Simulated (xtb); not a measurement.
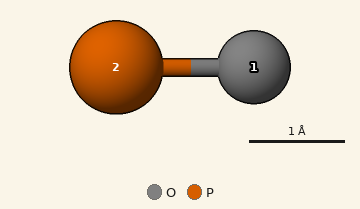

The input geometry (ball-and-stick view, seen on its broad side; atoms are numbered from 1 in the order of the input).

**PO: frequency calculation**

PO (Phosphorus monoxide), multiplicity 2, SMILES O=[P], computed with GFN2-xTB (xtb 6.7.1).

The geometry was optimised with GFN2-xTB.

Input (start.xyz)
```
2
start
O      0.000000     0.000000    -0.000048
P      0.000000     0.000000     1.455138
```

File xcontrol
```
$symmetry
   desy=0.05
$end
```

Hardware: 1 thread of Intel Xeon (Granite Rapids), 64 GiB of memory available, shared host.

Launched with:
```bash
xtb start.xyz --hess -I xcontrol --uhf 1 --gfn 2 | tee start.out
```

The program's output
```
* xtb version 6.7.1
   ID    Z sym.   atoms
    1    8 O      1
    2   15 P      2

           -------------------------------------------------
          |                Calculation Setup                |
           -------------------------------------------------

          program call               : xtb start.xyz --hess -I xcontrol --uhf 1 --gfn 2
          coordinate file            : start.xyz
          omp threads                :                     1

           -------------------------------------------------
          |                 G F N 2 - x T B                 |
           -------------------------------------------------

      * Hamiltonian:
        H0-scaling (s, p, d)           1.850000    2.230000    2.230000
        zeta-weighting                 0.500000
      * Dispersion:
        s8                             2.700000
        a1                             0.520000
        a2                             5.000000
        s9                             5.000000
      * Repulsion:
        kExp                           1.500000    1.000000
        rExp                           1.000000
      * Coulomb:
        alpha                          2.000000
        third order                    shell-resolved
        anisotropic                    true
        a3                             3.000000
        a5                             4.000000
        cn-shift                       1.200000
        cn-exp                         4.000000
        max-rad                        5.000000

          ...................................................
          :                      SETUP                      :
          :.................................................:
          :  # basis functions                  14          :
          :  # atomic orbitals                  13          :
          :  # shells                            5          :
          :  # electrons                        11          :
          :  max. iterations                   250          :
          :  Hamiltonian                  GFN2-xTB          :
          :  restarted?                      false          :
          :  GBSA solvation                  false          :
          :  PC potential                    false          :
          :  electronic temp.          300.0000000     K    :
          :  accuracy                    1.0000000          :
          :  -> integral cutoff          0.2500000E+02      :
          :  -> integral neglect         0.1000000E-07      :
          :  -> SCF convergence          0.1000000E-05 Eh   :
          :  -> wf. convergence          0.1000000E-03 e    :
          :  Broyden damping             0.4000000          :
          :  net charge                          0          :
          :  unpaired electrons                  1          :
          ...................................................

 iter      E             dE          RMSdq      gap      omega  full diag
   1     -6.5159335 -0.651593E+01  0.161E+01    0.00       0.0  T
   2     -6.5855704 -0.696369E-01  0.725E+00    0.00       1.0  T
   3     -6.5858547 -0.284253E-03  0.367E+00    0.00       1.0  T
   4     -6.5859597 -0.105082E-03  0.437E-01    0.00       1.0  T
   5     -6.5859258  0.339590E-04  0.311E-01    0.00       1.0  T
   6     -6.5859436 -0.178278E-04  0.192E-01    0.00       1.0  T
   7     -6.5859671 -0.234543E-04  0.633E-02    0.00       1.1  T
   8     -6.5859712 -0.414138E-05  0.103E-02    0.00       6.9  T
   9     -6.5859713 -0.927299E-07  0.551E-04    0.00     128.3  T
  10     -6.5859713  0.352429E-10  0.202E-04    0.00     350.9  T

   *** convergence criteria satisfied after 10 iterations ***

         #    Occupation            Energy/Eh            Energy/eV
      -------------------------------------------------------------
         1        2.0000           -0.7194173             -19.5763
         2        2.0000           -0.6165400             -16.7769
         3        2.0000           -0.5139519             -13.9853
         4        2.0000           -0.5139519             -13.9853
         5        2.0000           -0.4985338             -13.5658
         6        0.5000           -0.3215714              -8.7504 (HOMO)
         7        0.5000           -0.3215714              -8.7504 (LUMO)
         8                         -0.0804313              -2.1886
         9                         -0.0313293              -0.8525
        10                         -0.0313293              -0.8525
        11                          0.1462014               3.9783
       ...                                ...                  ...
        13                          0.9044132              24.6103
      -------------------------------------------------------------
                  HL-Gap            0.0000000 Eh            0.0000 eV
             Fermi-level           -0.3658120 Eh           -9.9543 eV

 SCC (total)                   0 d,  0 h,  0 min,  0.001 sec
 SCC setup                      ...        0 min,  0.000 sec (  4.318%)
 Dispersion                     ...        0 min,  0.000 sec (  1.305%)
 classical contributions        ...        0 min,  0.000 sec (  0.601%)
 integral evaluation            ...        0 min,  0.000 sec ( 16.024%)
 iterations                     ...        0 min,  0.001 sec ( 58.491%)
 molecular gradient             ...        0 min,  0.000 sec ( 13.419%)
 printout                       ...        0 min,  0.000 sec (  5.247%)

         :::::::::::::::::::::::::::::::::::::::::::::::::::::
         ::                     SUMMARY                     ::
         :::::::::::::::::::::::::::::::::::::::::::::::::::::
         :: total energy              -6.554299366255 Eh    ::
         :: gradient norm              0.000003887149 Eh/a0 ::
         :: HOMO-LUMO gap              0.000000000000 eV    ::
         ::.................................................::
         :: SCC energy                -6.585971300716 Eh    ::
         :: -> isotropic ES            0.014571287395 Eh    ::
         :: -> anisotropic ES          0.005703950518 Eh    ::
         :: -> anisotropic XC          0.000768986625 Eh    ::
         :: -> dispersion             -0.000495638669 Eh    ::
         :: repulsion energy           0.031671934461 Eh    ::
         :: add. restraining           0.000000000000 Eh    ::
         :: total charge              -0.000000000000 e     ::
         :::::::::::::::::::::::::::::::::::::::::::::::::::::

           -------------------------------------------------
          |                Numerical Hessian                |
           -------------------------------------------------
step length          :   0.00500
SCC accuracy         :   0.30000
Hessian scale factor :   1.00000
frozen atoms in %    :   0.00000    0
RMS gradient         :   0.00000

writing file <hessian>.

 vibrational frequencies (cm⁻¹)
eigval :        0.00     0.00     0.00     0.00     0.00  1318.62
           -------------------------------------------------
          |                Property Printout                |
           -------------------------------------------------

    * Orbital Energies and Occupations

         #    Occupation            Energy/Eh            Energy/eV
      -------------------------------------------------------------
         1        2.0000           -0.7194181             -19.5764
         2        2.0000           -0.6165406             -16.7769
         3        2.0000           -0.5139530             -13.9854
         4        2.0000           -0.5139530             -13.9854
         5        2.0000           -0.4985344             -13.5658
         6        0.5000           -0.3215714              -8.7504 (HOMO)
         7        0.5000           -0.3215714              -8.7504 (LUMO)
         8                         -0.0804314              -2.1886
         9                         -0.0313291              -0.8525
        10                         -0.0313291              -0.8525
Molecule has the following symmetry elements: (Cinf) (sigma)
It seems to be the Cinfv point group
        11                          0.1462012               3.9783
        12                          0.1462012               3.9783
        13                          0.9044127              24.6103
      -------------------------------------------------------------
                  HL-Gap            0.0000000 Eh            0.0000 eV
             Fermi-level           -0.3658122 Eh           -9.9543 eV

     #   Z          covCN         q      C6AA      α(0)
     1   8 O        0.808    -0.242    18.776     5.809
     2  15 P        0.808     0.242   175.188    24.601

 Mol. C6AA /au·bohr⁶  :        302.513190
 Mol. C8AA /au·bohr⁸  :      13713.770145
 Mol. α(0) /au        :         30.409569

Wiberg/Mayer (AO) data.
largest (>0.10) Wiberg bond orders for each atom

 ---------------------------------------------------------------------------
     #   Z sym  total        # sym  WBO       # sym  WBO       # sym  WBO
 ---------------------------------------------------------------------------
     1   8 O    2.261 --     2 P    2.261
     2  15 P    2.261 --     1 O    2.261
 ---------------------------------------------------------------------------

Topologies differ in total number of bonds
Writing topology from bond orders to xtbtopo.mol

molecular dipole:
                 x           y           z       tot (Debye)
 q only:        0.000       0.000       0.664
   full:        0.000       0.000       0.633       1.610
molecular quadrupole (traceless):
                xx          xy          yy          xz          yz          zz
 q only:       -0.913       0.000      -0.913       0.000       0.000       1.826
  q+dip:       -0.680       0.000      -0.680       0.000       0.000       1.360
   full:        0.074       0.000       0.074      -0.000      -0.000      -0.149

           -------------------------------------------------
          |               Frequency Printout                |
           -------------------------------------------------
 vibrational frequencies (cm⁻¹)
eigval :        0.00     0.00     0.00     0.00     0.00  1318.62
 reduced masses (amu)
   1: 25.87   2: 25.87   3: 25.87   4: 21.10   5: 21.10   6: 21.10
 IR intensities (km·mol⁻¹)
   1:  0.00   2:  0.00   3:  0.00   4:  4.90   5:  4.90   6:105.67
 Raman intensities (Ä⁴*amu⁻¹)
   1:  0.00   2:  0.00   3:  0.00   4:  0.00   5:  0.00   6:  0.00
 output can be read by thermo (or use thermo option).
 writing <g98.out> molden fake output.
 recommended (thermochemical) frequency scaling factor: 1.0
           -------------------------------------------------
          |             Thermodynamic Functions             |
           -------------------------------------------------

cin symmetry found (for desy threshold:  0.50E-01) used in thermo

          ...................................................
          :                      SETUP                      :
          :.................................................:
          :  # frequencies                           1      :
          :  # imaginary freq.                       0      :
          :  linear?                              true      :
          :  only rotor calc.                    false      :
          :  symmetry                              cin      :
          :  rotational number                       1      :
          :  scaling factor                  1.0000000      :
          :  rotor cutoff                   50.0000000 cm⁻¹ :
          :  imag. cutoff                  -20.0000000 cm⁻¹ :
          :.................................................:

    mode    ω/cm⁻¹     T·S(HO)/kcal·mol⁻¹    T·S(FR)/kcal·mol⁻¹   T·S(vib)
   ------------------------------------------------------------------------
   ------------------------------------------------------------------------

   temp. (K)  partition function   enthalpy   heat capacity  entropy
                                   cal/mol     cal/K/mol   cal/K/mol   J/K/mol
 298.15  VIB   1.00                    6.510      0.139      0.025
         ROT   275.                  592.502      1.987     13.146
         INT   275.                  599.012      2.126     13.172
         TR   0.311E+27             1481.254      4.968     37.449
         TOT                        2080.2657     7.0946    50.6205   211.7961

       T/K    H(0)-H(T)+PV         H(T)/Eh          T*S/Eh         G(T)/Eh
   ------------------------------------------------------------------------
    298.15    0.331511E-02    0.631916E-02    0.240514E-01   -0.177323E-01
   ------------------------------------------------------------------------

         :::::::::::::::::::::::::::::::::::::::::::::::::::::
         ::                  THERMODYNAMIC                  ::
         :::::::::::::::::::::::::::::::::::::::::::::::::::::
         :: total free energy          -6.572031639827 Eh   ::
         ::.................................................::
         :: total energy               -6.554299366296 Eh   ::
         :: zero point energy           0.003004041442 Eh   ::
         :: G(RRHO) w/o ZPVE           -0.020736314973 Eh   ::
         :: G(RRHO) contrib.           -0.017732273531 Eh   ::
         :::::::::::::::::::::::::::::::::::::::::::::::::::::

           -------------------------------------------------
          | TOTAL ENERGY               -6.554299366296 Eh   |
          | TOTAL ENTHALPY             -6.547980210520 Eh   |
          | TOTAL FREE ENERGY          -6.572031639827 Eh   |
          | GRADIENT NORM               0.000001825725 Eh/α |
          | HOMO-LUMO GAP               0.000000000054 eV   |
           -------------------------------------------------

------------------------------------------------------------------------
------------------------------------------------------------------------
 total:
 *  cpu-time:     0 d,  0 h,  0 min,  0.011 sec
 * ratio c/w:     0.997 speedup
 SCF:
 *  cpu-time:     0 d,  0 h,  0 min,  0.001 sec
 * ratio c/w:     0.998 speedup
 analytical hessian:
 *  cpu-time:     0 d,  0 h,  0 min,  0.005 sec
 * ratio c/w:     0.994 speedup
```

File vibspectrum
```
$vibrational spectrum
#  mode     symmetry     wave number   IR intensity    selection rules
#                         cm**(-1)      (km*mol⁻¹)        IR
     1                       0.00         0.00000          -
     2                       0.00         0.00000          -
     3                       0.00         0.00000          -
     4                       0.00         0.00000          -
     5                       0.00         0.00000          -
     6        a           1318.62       105.67403         YES
$end
```

Standard error
```
normal termination of xtb
```

Key numbers

| quantity | value |
| --- | --- |
| outcome | converged |
| electrons treated | 11 |
| total energy | −6.554299 hartree |
| dispersion energy | −0.000496 hartree |
| basis functions | 14 |
| zero-point energy | 0.003004 hartree |
| dipole moment | 1.61 D |
| wavenumbers, lowest and highest | 1319 cm⁻¹ |
| peak memory | 0.071 GiB |

Notes

Settings noted for this run: method = gfn2-xtb; task = frequencies; x = {"symmetry_threshold": 0.05}; geo = {"prev": "A"}. Also noted for this run: no spin polarisation: high-spin states lie too high.
